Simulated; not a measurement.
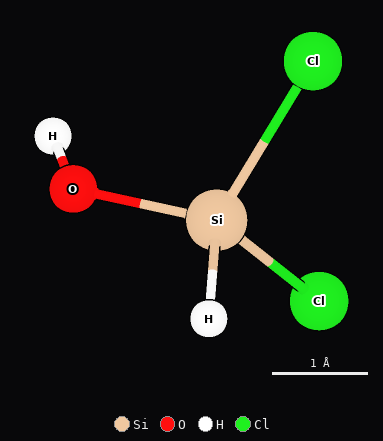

Figure 1. The input geometry (ball-and-stick view, seen at a tilt). Bond lengths as drawn: Cl–Si 2.07 to 2.08 Å, H–O 0.95 Å, H–Si 1.45 Å and O–Si 1.62 Å.

SiH2Cl2O: molecular dynamics (part 1 of 3)

SiH2Cl2O, computed with RHF/def2-SVP.

It belongs to a series of runs on one base structure; here: dynamics from the last frame of an earlier run.

Input
```yaml
crystal:
  periodic: [false, false, false]
  atoms:
    - { symbol: Si, position_ang: [-0.043469, -0.019049, 0.005468] }
    - { symbol: O, position_ang: [-0.033857, -0.122643, 1.62343] }
    - { symbol: H, position_ang: [-0.808412, -0.217355, 2.15837] }
    - { symbol: H, position_ang: [1.334536, -0.088067, -0.450209] }
    - { symbol: Cl, position_ang: [-1.010021, 1.674713, -0.693284] }
    - { symbol: Cl, position_ang: [-0.962532, -1.698556, -0.80056] }
basis:
  gaussian: { orbitals: def2-SVP }
hamiltonian:
  xc: hf
md:
  timestep: 0.25
  n_steps: 166
  ensemble: nvt_langevin
  temperature: 700.0
  initial_velocities: maxwell_boltzmann
  seed: 35258
  friction: 0.001
```

Hardware: 1 thread of Arm Neoverse V2, 24 GiB of memory available, shared host.

Launched with:
```bash
dft run input.yaml --threads 1 --pin off --max-ram 2048MiB --backend cpu --events-out ev --progress --plain --runs-dir out
```

What the program printed
```
Engine: dft, aarch64-unknown-linux-gnu
Functional definition: HF
  exchange = exact_x
  correlation = 0
765 factors; integrals over basis functions are off by at most 4.8e-4 eV
mean field evaluation 1: about -34928.1464 eV, gradient 3.3e1 eV
mean field evaluation 2: about -34928.1476 eV, gradient 3.3e1 eV
mean field evaluation 4: about -34930.4557 eV, gradient 2.2e0 eV
mean field evaluation 8: about -34930.4734 eV, gradient 9.7e-5 eV
mean field -34930.47336730 eV, -1283.6712195232 hartree, gradient 1.4e-5 eV, S^2 0.000000; 0 other end points of the search recorded, 0 dependent functions left out
the calculation of the forces begins
reference -34930.47336730 eV, -1283.6712195232 hartree; 29, 29 occupied and 49, 49 virtual orbitals, 765 factors
md step     0: t =     0.00 fs  T =   583.3 K  F+E_penalty+E_count = -34930.47336730 eV  E_kin = 0.452410 eV  (26 SCF iters)
these checks for a lower state are left out or cut short: starts, cluster_reference, orbital_swaps, neighbouring_geometries, increment
765 factors; integrals over basis functions are off by at most 4.8e-4 eV
mean field evaluation 16: about -34930.4747 eV, gradient 4.0e-5 eV
mean field -34930.47467839 eV, -1283.6712677046 hartree, gradient 4.0e-5 eV, S^2 0.000000; 0 other end points of the search recorded, 0 dependent functions left out
the calculation of the forces begins
reference -34930.47467839 eV, -1283.6712677046 hartree; 29, 29 occupied and 49, 49 virtual orbitals, 765 factors
md step     1: t =     0.25 fs  T =   580.3 K  F+E_penalty+E_count = -34930.47467839 eV  E_kin = 0.450087 eV  (22 SCF iters)
[... from here on the SCF iterations and repeated set-up lines of each step are left out, up to the last step ...]
md step     2: t =     0.50 fs  T =   578.3 K  F+E_penalty+E_count = -34930.47329252 eV  E_kin = 0.448533 eV  (22 SCF iters)
md step     3: t =     0.75 fs  T =   573.9 K  F+E_penalty+E_count = -34930.46951684 eV  E_kin = 0.445060 eV  (22 SCF iters)
md step     4: t =     1.00 fs  T =   571.2 K  F+E_penalty+E_count = -34930.46371677 eV  E_kin = 0.442987 eV  (22 SCF iters)
md step     5: t =     1.25 fs  T =   561.1 K  F+E_penalty+E_count = -34930.45632103 eV  E_kin = 0.435199 eV  (22 SCF iters)
md step     6: t =     1.50 fs  T =   548.4 K  F+E_penalty+E_count = -34930.44770375 eV  E_kin = 0.425344 eV  (22 SCF iters)
md step     7: t =     1.75 fs  T =   549.6 K  F+E_penalty+E_count = -34930.43815984 eV  E_kin = 0.426224 eV  (22 SCF iters)
md step     8: t =     2.00 fs  T =   531.4 K  F+E_penalty+E_count = -34930.42792154 eV  E_kin = 0.412169 eV  (22 SCF iters)
md step     9: t =     2.25 fs  T =   512.5 K  F+E_penalty+E_count = -34930.41713597 eV  E_kin = 0.397479 eV  (22 SCF iters)
md step    10: t =     2.50 fs  T =   499.1 K  F+E_penalty+E_count = -34930.40584627 eV  E_kin = 0.387081 eV  (22 SCF iters)
md step    11: t =     2.75 fs  T =   479.8 K  F+E_penalty+E_count = -34930.39423746 eV  E_kin = 0.372150 eV  (22 SCF iters)
md step    12: t =     3.00 fs  T =   463.7 K  F+E_penalty+E_count = -34930.38262657 eV  E_kin = 0.359589 eV  (22 SCF iters)
md step    13: t =     3.25 fs  T =   444.9 K  F+E_penalty+E_count = -34930.37107328 eV  E_kin = 0.345072 eV  (22 SCF iters)
md step    14: t =     3.50 fs  T =   422.7 K  F+E_penalty+E_count = -34930.35953373 eV  E_kin = 0.327817 eV  (22 SCF iters)
md step    15: t =     3.75 fs  T =   407.2 K  F+E_penalty+E_count = -34930.34806540 eV  E_kin = 0.315812 eV  (22 SCF iters)
md step    16: t =     4.00 fs  T =   394.4 K  F+E_penalty+E_count = -34930.33667976 eV  E_kin = 0.305900 eV  (22 SCF iters)
md step    17: t =     4.25 fs  T =   384.0 K  F+E_penalty+E_count = -34930.32538824 eV  E_kin = 0.297843 eV  (22 SCF iters)
md step    18: t =     4.50 fs  T =   367.3 K  F+E_penalty+E_count = -34930.31444386 eV  E_kin = 0.284854 eV  (22 SCF iters)
md step    19: t =     4.75 fs  T =   349.1 K  F+E_penalty+E_count = -34930.30408773 eV  E_kin = 0.270754 eV  (22 SCF iters)
md step    20: t =     5.00 fs  T =   330.4 K  F+E_penalty+E_count = -34930.29479727 eV  E_kin = 0.256235 eV  (22 SCF iters)
md step    21: t =     5.25 fs  T =   324.7 K  F+E_penalty+E_count = -34930.28692899 eV  E_kin = 0.251810 eV  (22 SCF iters)
md step    22: t =     5.50 fs  T =   327.7 K  F+E_penalty+E_count = -34930.28037393 eV  E_kin = 0.254174 eV  (22 SCF iters)
md step    23: t =     5.75 fs  T =   320.2 K  F+E_penalty+E_count = -34930.27509164 eV  E_kin = 0.248330 eV  (27 SCF iters)
md step    24: t =     6.00 fs  T =   310.2 K  F+E_penalty+E_count = -34930.27075157 eV  E_kin = 0.240571 eV  (22 SCF iters)
md step    25: t =     6.25 fs  T =   313.2 K  F+E_penalty+E_count = -34930.26695018 eV  E_kin = 0.242884 eV  (22 SCF iters)
md step    26: t =     6.50 fs  T =   302.7 K  F+E_penalty+E_count = -34930.26349168 eV  E_kin = 0.234729 eV  (22 SCF iters)
md step    27: t =     6.75 fs  T =   302.2 K  F+E_penalty+E_count = -34930.26022761 eV  E_kin = 0.234374 eV  (22 SCF iters)
md step    28: t =     7.00 fs  T =   298.2 K  F+E_penalty+E_count = -34930.25658779 eV  E_kin = 0.231247 eV  (22 SCF iters)
md step    29: t =     7.25 fs  T =   292.6 K  F+E_penalty+E_count = -34930.25196287 eV  E_kin = 0.226922 eV  (22 SCF iters)
md step    30: t =     7.50 fs  T =   279.1 K  F+E_penalty+E_count = -34930.24592340 eV  E_kin = 0.216452 eV  (22 SCF iters)
md step    31: t =     7.75 fs  T =   266.7 K  F+E_penalty+E_count = -34930.23830271 eV  E_kin = 0.206844 eV  (22 SCF iters)
md step    32: t =     8.00 fs  T =   247.0 K  F+E_penalty+E_count = -34930.22929614 eV  E_kin = 0.191546 eV  (22 SCF iters)
md step    33: t =     8.25 fs  T =   231.6 K  F+E_penalty+E_count = -34930.21916445 eV  E_kin = 0.179622 eV  (22 SCF iters)
md step    34: t =     8.50 fs  T =   216.1 K  F+E_penalty+E_count = -34930.20804024 eV  E_kin = 0.167621 eV  (22 SCF iters)
md step    35: t =     8.75 fs  T =   197.8 K  F+E_penalty+E_count = -34930.19655452 eV  E_kin = 0.153399 eV  (22 SCF iters)
md step    36: t =     9.00 fs  T =   182.5 K  F+E_penalty+E_count = -34930.18547738 eV  E_kin = 0.141527 eV  (22 SCF iters)
md step    37: t =     9.25 fs  T =   166.8 K  F+E_penalty+E_count = -34930.17518498 eV  E_kin = 0.129353 eV  (23 SCF iters)
md step    38: t =     9.50 fs  T =   154.3 K  F+E_penalty+E_count = -34930.16635401 eV  E_kin = 0.119680 eV  (23 SCF iters)
md step    39: t =     9.75 fs  T =   148.7 K  F+E_penalty+E_count = -34930.15973751 eV  E_kin = 0.115352 eV  (17 SCF iters)
md step    40: t =    10.00 fs  T =   146.3 K  F+E_penalty+E_count = -34930.15539922 eV  E_kin = 0.113463 eV  (17 SCF iters)
md step    41: t =    10.25 fs  T =   148.7 K  F+E_penalty+E_count = -34930.15376174 eV  E_kin = 0.115344 eV  (17 SCF iters)
md step    42: t =    10.50 fs  T =   146.8 K  F+E_penalty+E_count = -34930.15528519 eV  E_kin = 0.113890 eV  (17 SCF iters)
md step    43: t =    10.75 fs  T =   151.3 K  F+E_penalty+E_count = -34930.15945024 eV  E_kin = 0.117314 eV  (23 SCF iters)
md step    44: t =    11.00 fs  T =   160.8 K  F+E_penalty+E_count = -34930.16610821 eV  E_kin = 0.124714 eV  (23 SCF iters)
md step    45: t =    11.25 fs  T =   173.6 K  F+E_penalty+E_count = -34930.17511168 eV  E_kin = 0.134647 eV  (23 SCF iters)
md step    46: t =    11.50 fs  T =   183.3 K  F+E_penalty+E_count = -34930.18544525 eV  E_kin = 0.142192 eV  (23 SCF iters)
md step    47: t =    11.75 fs  T =   195.4 K  F+E_penalty+E_count = -34930.19656879 eV  E_kin = 0.151518 eV  (23 SCF iters)
md step    48: t =    12.00 fs  T =   212.3 K  F+E_penalty+E_count = -34930.20804105 eV  E_kin = 0.164653 eV  (23 SCF iters)
md step    49: t =    12.25 fs  T =   225.9 K  F+E_penalty+E_count = -34930.21942282 eV  E_kin = 0.175179 eV  (27 SCF iters)
md step    50: t =    12.50 fs  T =   244.8 K  F+E_penalty+E_count = -34930.23057434 eV  E_kin = 0.189835 eV  (23 SCF iters)
md step    51: t =    12.75 fs  T =   259.2 K  F+E_penalty+E_count = -34930.24113865 eV  E_kin = 0.201021 eV  (23 SCF iters)
md step    52: t =    13.00 fs  T =   264.7 K  F+E_penalty+E_count = -34930.25092061 eV  E_kin = 0.205275 eV  (22 SCF iters)
md step    53: t =    13.25 fs  T =   270.8 K  F+E_penalty+E_count = -34930.25992520 eV  E_kin = 0.210039 eV  (22 SCF iters)
md step    54: t =    13.50 fs  T =   278.8 K  F+E_penalty+E_count = -34930.26847995 eV  E_kin = 0.216256 eV  (22 SCF iters)
md step    55: t =    13.75 fs  T =   286.6 K  F+E_penalty+E_count = -34930.27689453 eV  E_kin = 0.222305 eV  (22 SCF iters)
md step    56: t =    14.00 fs  T =   309.7 K  F+E_penalty+E_count = -34930.28505252 eV  E_kin = 0.240208 eV  (22 SCF iters)
md step    57: t =    14.25 fs  T =   320.1 K  F+E_penalty+E_count = -34930.29282912 eV  E_kin = 0.248292 eV  (22 SCF iters)
md step    58: t =    14.50 fs  T =   331.7 K  F+E_penalty+E_count = -34930.30041345 eV  E_kin = 0.257218 eV  (22 SCF iters)
md step    59: t =    14.75 fs  T =   333.1 K  F+E_penalty+E_count = -34930.30765168 eV  E_kin = 0.258331 eV  (22 SCF iters)
md step    60: t =    15.00 fs  T =   345.6 K  F+E_penalty+E_count = -34930.31439622 eV  E_kin = 0.268018 eV  (22 SCF iters)
md step    61: t =    15.25 fs  T =   348.9 K  F+E_penalty+E_count = -34930.32062550 eV  E_kin = 0.270605 eV  (22 SCF iters)
md step    62: t =    15.50 fs  T =   357.6 K  F+E_penalty+E_count = -34930.32626053 eV  E_kin = 0.277378 eV  (23 SCF iters)
md step    63: t =    15.75 fs  T =   369.0 K  F+E_penalty+E_count = -34930.33133374 eV  E_kin = 0.286144 eV  (22 SCF iters)
md step    64: t =    16.00 fs  T =   377.0 K  F+E_penalty+E_count = -34930.33574485 eV  E_kin = 0.292362 eV  (22 SCF iters)
md step    65: t =    16.25 fs  T =   385.4 K  F+E_penalty+E_count = -34930.33938908 eV  E_kin = 0.298911 eV  (22 SCF iters)
md step    66: t =    16.50 fs  T =   401.4 K  F+E_penalty+E_count = -34930.34258275 eV  E_kin = 0.311303 eV  (22 SCF iters)
md step    67: t =    16.75 fs  T =   418.3 K  F+E_penalty+E_count = -34930.34565612 eV  E_kin = 0.324406 eV  (22 SCF iters)
md step    68: t =    17.00 fs  T =   419.4 K  F+E_penalty+E_count = -34930.34860760 eV  E_kin = 0.325296 eV  (22 SCF iters)
md step    69: t =    17.25 fs  T =   427.3 K  F+E_penalty+E_count = -34930.35164824 eV  E_kin = 0.331378 eV  (22 SCF iters)
md step    70: t =    17.50 fs  T =   432.2 K  F+E_penalty+E_count = -34930.35493579 eV  E_kin = 0.335166 eV  (22 SCF iters)
md step    71: t =    17.75 fs  T =   438.8 K  F+E_penalty+E_count = -34930.35895841 eV  E_kin = 0.340300 eV  (22 SCF iters)
md step    72: t =    18.00 fs  T =   444.2 K  F+E_penalty+E_count = -34930.36400932 eV  E_kin = 0.344513 eV  (22 SCF iters)
md step    73: t =    18.25 fs  T =   451.3 K  F+E_penalty+E_count = -34930.36981740 eV  E_kin = 0.349982 eV  (22 SCF iters)
md step    74: t =    18.50 fs  T =   443.4 K  F+E_penalty+E_count = -34930.37624148 eV  E_kin = 0.343870 eV  (27 SCF iters)
md step    75: t =    18.75 fs  T =   459.8 K  F+E_penalty+E_count = -34930.38330611 eV  E_kin = 0.356603 eV  (22 SCF iters)
md step    76: t =    19.00 fs  T =   475.8 K  F+E_penalty+E_count = -34930.39080563 eV  E_kin = 0.369026 eV  (22 SCF iters)
md step    77: t =    19.25 fs  T =   476.7 K  F+E_penalty+E_count = -34930.39812794 eV  E_kin = 0.369677 eV  (22 SCF iters)
md step    78: t =    19.50 fs  T =   484.6 K  F+E_penalty+E_count = -34930.40474061 eV  E_kin = 0.375849 eV  (22 SCF iters)
md step    79: t =    19.75 fs  T =   499.1 K  F+E_penalty+E_count = -34930.41016102 eV  E_kin = 0.387086 eV  (22 SCF iters)
md step    80: t =    20.00 fs  T =   499.4 K  F+E_penalty+E_count = -34930.41398123 eV  E_kin = 0.387303 eV  (22 SCF iters)
md step    81: t =    20.25 fs  T =   504.7 K  F+E_penalty+E_count = -34930.41595016 eV  E_kin = 0.391418 eV  (22 SCF iters)
md step    82: t =    20.50 fs  T =   495.6 K  F+E_penalty+E_count = -34930.41592549 eV  E_kin = 0.384374 eV  (22 SCF iters)
md step    83: t =    20.75 fs  T =   492.4 K  F+E_penalty+E_count = -34930.41401905 eV  E_kin = 0.381917 eV  (22 SCF iters)
md step    84: t =    21.00 fs  T =   490.0 K  F+E_penalty+E_count = -34930.41044519 eV  E_kin = 0.380028 eV  (22 SCF iters)
md step    85: t =    21.25 fs  T =   489.1 K  F+E_penalty+E_count = -34930.40553253 eV  E_kin = 0.379291 eV  (22 SCF iters)
md step    86: t =    21.50 fs  T =   482.7 K  F+E_penalty+E_count = -34930.39953993 eV  E_kin = 0.374328 eV  (22 SCF iters)
md step    87: t =    21.75 fs  T =   471.0 K  F+E_penalty+E_count = -34930.39271848 eV  E_kin = 0.365294 eV  (22 SCF iters)
md step    88: t =    22.00 fs  T =   460.5 K  F+E_penalty+E_count = -34930.38577022 eV  E_kin = 0.357179 eV  (22 SCF iters)
md step    89: t =    22.25 fs  T =   460.6 K  F+E_penalty+E_count = -34930.37885840 eV  E_kin = 0.357246 eV  (22 SCF iters)
md step    90: t =    22.50 fs  T =   441.1 K  F+E_penalty+E_count = -34930.37187753 eV  E_kin = 0.342120 eV  (22 SCF iters)
md step    91: t =    22.75 fs  T =   421.6 K  F+E_penalty+E_count = -34930.36496050 eV  E_kin = 0.326995 eV  (22 SCF iters)
md step    92: t =    23.00 fs  T =   411.2 K  F+E_penalty+E_count = -34930.35827779 eV  E_kin = 0.318872 eV  (22 SCF iters)
md step    93: t =    23.25 fs  T =   402.5 K  F+E_penalty+E_count = -34930.35181072 eV  E_kin = 0.312180 eV  (22 SCF iters)
md step    94: t =    23.50 fs  T =   381.8 K  F+E_penalty+E_count = -34930.34530144 eV  E_kin = 0.296092 eV  (22 SCF iters)
md step    95: t =    23.75 fs  T =   379.8 K  F+E_penalty+E_count = -34930.33868729 eV  E_kin = 0.294526 eV  (22 SCF iters)
md step    96: t =    24.00 fs  T =   376.4 K  F+E_penalty+E_count = -34930.33202483 eV  E_kin = 0.291928 eV  (23 SCF iters)
md step    97: t =    24.25 fs  T =   366.4 K  F+E_penalty+E_count = -34930.32543433 eV  E_kin = 0.284162 eV  (23 SCF iters)
md step    98: t =    24.50 fs  T =   352.5 K  F+E_penalty+E_count = -34930.31907511 eV  E_kin = 0.273377 eV  (23 SCF iters)
md step    99: t =    24.75 fs  T =   348.3 K  F+E_penalty+E_count = -34930.31297319 eV  E_kin = 0.270091 eV  (27 SCF iters)
md step   100: t =    25.00 fs  T =   337.9 K  F+E_penalty+E_count = -34930.30745397 eV  E_kin = 0.262069 eV  (23 SCF iters)
md step   101: t =    25.25 fs  T =   333.3 K  F+E_penalty+E_count = -34930.30281930 eV  E_kin = 0.258478 eV  (23 SCF iters)
md step   102: t =    25.50 fs  T =   325.8 K  F+E_penalty+E_count = -34930.29935816 eV  E_kin = 0.252665 eV  (23 SCF iters)
md step   103: t =    25.75 fs  T =   324.9 K  F+E_penalty+E_count = -34930.29704268 eV  E_kin = 0.251975 eV  (23 SCF iters)
md step   104: t =    26.00 fs  T =   319.3 K  F+E_penalty+E_count = -34930.29565899 eV  E_kin = 0.247653 eV  (23 SCF iters)
md step   105: t =    26.25 fs  T =   325.6 K  F+E_penalty+E_count = -34930.29567667 eV  E_kin = 0.252485 eV  (23 SCF iters)
md step   106: t =    26.50 fs  T =   326.7 K  F+E_penalty+E_count = -34930.29673816 eV  E_kin = 0.253396 eV  (23 SCF iters)
md step   107: t =    26.75 fs  T =   337.2 K  F+E_penalty+E_count = -34930.29798007 eV  E_kin = 0.261541 eV  (22 SCF iters)
md step   108: t =    27.00 fs  T =   340.2 K  F+E_penalty+E_count = -34930.29907174 eV  E_kin = 0.263879 eV  (22 SCF iters)
md step   109: t =    27.25 fs  T =   335.1 K  F+E_penalty+E_count = -34930.29967073 eV  E_kin = 0.259866 eV  (22 SCF iters)
md step   110: t =    27.50 fs  T =   334.8 K  F+E_penalty+E_count = -34930.29934965 eV  E_kin = 0.259674 eV  (22 SCF iters)
md step   111: t =    27.75 fs  T =   332.4 K  F+E_penalty+E_count = -34930.29780002 eV  E_kin = 0.257788 eV  (22 SCF iters)
md step   112: t =    28.00 fs  T =   326.8 K  F+E_penalty+E_count = -34930.29488067 eV  E_kin = 0.253456 eV  (22 SCF iters)
md step   113: t =    28.25 fs  T =   325.2 K  F+E_penalty+E_count = -34930.29071611 eV  E_kin = 0.252177 eV  (22 SCF iters)
md step   114: t =    28.50 fs  T =   321.7 K  F+E_penalty+E_count = -34930.28553975 eV  E_kin = 0.249534 eV  (22 SCF iters)
md step   115: t =    28.75 fs  T =   313.4 K  F+E_penalty+E_count = -34930.27959505 eV  E_kin = 0.243075 eV  (22 SCF iters)
md step   116: t =    29.00 fs  T =   310.7 K  F+E_penalty+E_count = -34930.27333709 eV  E_kin = 0.241005 eV  (23 SCF iters)
md step   117: t =    29.25 fs  T =   308.3 K  F+E_penalty+E_count = -34930.26738709 eV  E_kin = 0.239109 eV  (23 SCF iters)
md step   118: t =    29.50 fs  T =   295.6 K  F+E_penalty+E_count = -34930.26220945 eV  E_kin = 0.229254 eV  (23 SCF iters)
md step   119: t =    29.75 fs  T =   286.8 K  F+E_penalty+E_count = -34930.25802764 eV  E_kin = 0.222396 eV  (23 SCF iters)
md step   120: t =    30.00 fs  T =   286.5 K  F+E_penalty+E_count = -34930.25499128 eV  E_kin = 0.222189 eV  (23 SCF iters)
md step   121: t =    30.25 fs  T =   289.9 K  F+E_penalty+E_count = -34930.25359128 eV  E_kin = 0.224856 eV  (23 SCF iters)
md step   122: t =    30.50 fs  T =   292.1 K  F+E_penalty+E_count = -34930.25392601 eV  E_kin = 0.226543 eV  (23 SCF iters)
md step   123: t =    30.75 fs  T =   285.8 K  F+E_penalty+E_count = -34930.25573554 eV  E_kin = 0.221631 eV  (27 SCF iters)
md step   124: t =    31.00 fs  T =   301.0 K  F+E_penalty+E_count = -34930.25888041 eV  E_kin = 0.233456 eV  (23 SCF iters)
md step   125: t =    31.25 fs  T =   298.8 K  F+E_penalty+E_count = -34930.26287024 eV  E_kin = 0.231739 eV  (23 SCF iters)
md step   126: t =    31.50 fs  T =   296.7 K  F+E_penalty+E_count = -34930.26731273 eV  E_kin = 0.230103 eV  (23 SCF iters)
md step   127: t =    31.75 fs  T =   304.8 K  F+E_penalty+E_count = -34930.27212353 eV  E_kin = 0.236360 eV  (23 SCF iters)
md step   128: t =    32.00 fs  T =   303.4 K  F+E_penalty+E_count = -34930.27716661 eV  E_kin = 0.235279 eV  (23 SCF iters)
md step   129: t =    32.25 fs  T =   306.8 K  F+E_penalty+E_count = -34930.28221693 eV  E_kin = 0.237956 eV  (24 SCF iters)
md step   130: t =    32.50 fs  T =   314.8 K  F+E_penalty+E_count = -34930.28718445 eV  E_kin = 0.244115 eV  (23 SCF iters)
md step   131: t =    32.75 fs  T =   322.5 K  F+E_penalty+E_count = -34930.29194881 eV  E_kin = 0.250127 eV  (23 SCF iters)
md step   132: t =    33.00 fs  T =   328.5 K  F+E_penalty+E_count = -34930.29651544 eV  E_kin = 0.254773 eV  (23 SCF iters)
md step   133: t =    33.25 fs  T =   330.5 K  F+E_penalty+E_count = -34930.30124314 eV  E_kin = 0.256296 eV  (22 SCF iters)
md step   134: t =    33.50 fs  T =   338.5 K  F+E_penalty+E_count = -34930.30635021 eV  E_kin = 0.262542 eV  (22 SCF iters)
md step   135: t =    33.75 fs  T =   346.8 K  F+E_penalty+E_count = -34930.31203412 eV  E_kin = 0.268929 eV  (22 SCF iters)
md step   136: t =    34.00 fs  T =   343.3 K  F+E_penalty+E_count = -34930.31810747 eV  E_kin = 0.266280 eV  (22 SCF iters)
md step   137: t =    34.25 fs  T =   347.7 K  F+E_penalty+E_count = -34930.32419710 eV  E_kin = 0.269632 eV  (22 SCF iters)
md step   138: t =    34.50 fs  T =   350.8 K  F+E_penalty+E_count = -34930.33017467 eV  E_kin = 0.272088 eV  (22 SCF iters)
md step   139: t =    34.75 fs  T =   357.5 K  F+E_penalty+E_count = -34930.33563717 eV  E_kin = 0.277298 eV  (22 SCF iters)
md step   140: t =    35.00 fs  T =   362.3 K  F+E_penalty+E_count = -34930.33992144 eV  E_kin = 0.280970 eV  (22 SCF iters)
md step   141: t =    35.25 fs  T =   361.0 K  F+E_penalty+E_count = -34930.34258127 eV  E_kin = 0.279987 eV  (22 SCF iters)
md step   142: t =    35.50 fs  T =   365.1 K  F+E_penalty+E_count = -34930.34347583 eV  E_kin = 0.283135 eV  (23 SCF iters)
md step   143: t =    35.75 fs  T =   369.1 K  F+E_penalty+E_count = -34930.34259750 eV  E_kin = 0.286293 eV  (23 SCF iters)
md step   144: t =    36.00 fs  T =   368.2 K  F+E_penalty+E_count = -34930.34017427 eV  E_kin = 0.285579 eV  (23 SCF iters)
md step   145: t =    36.25 fs  T =   363.8 K  F+E_penalty+E_count = -34930.33674082 eV  E_kin = 0.282153 eV  (23 SCF iters)
md step   146: t =    36.50 fs  T =   357.0 K  F+E_penalty+E_count = -34930.33258133 eV  E_kin = 0.276866 eV  (23 SCF iters)
md step   147: t =    36.75 fs  T =   347.6 K  F+E_penalty+E_count = -34930.32818608 eV  E_kin = 0.269623 eV  (27 SCF iters)
md step   148: t =    37.00 fs  T =   343.8 K  F+E_penalty+E_count = -34930.32422315 eV  E_kin = 0.266603 eV  (23 SCF iters)
md step   149: t =    37.25 fs  T =   329.9 K  F+E_penalty+E_count = -34930.32114839 eV  E_kin = 0.255854 eV  (23 SCF iters)
md step   150: t =    37.50 fs  T =   330.4 K  F+E_penalty+E_count = -34930.31954628 eV  E_kin = 0.256242 eV  (23 SCF iters)
md step   151: t =    37.75 fs  T =   327.2 K  F+E_penalty+E_count = -34930.32000254 eV  E_kin = 0.253781 eV  (24 SCF iters)
md step   152: t =    38.00 fs  T =   327.4 K  F+E_penalty+E_count = -34930.32258368 eV  E_kin = 0.253904 eV  (23 SCF iters)
md step   153: t =    38.25 fs  T =   327.8 K  F+E_penalty+E_count = -34930.32695306 eV  E_kin = 0.254247 eV  (23 SCF iters)
md step   154: t =    38.50 fs  T =   338.7 K  F+E_penalty+E_count = -34930.33282564 eV  E_kin = 0.262717 eV  (23 SCF iters)
```

Time and hardware: the run behind this (6 atoms in its input) took 2.3 min of wall time on one thread of Arm Neoverse V2. The machine was shared, and the program was a development build.
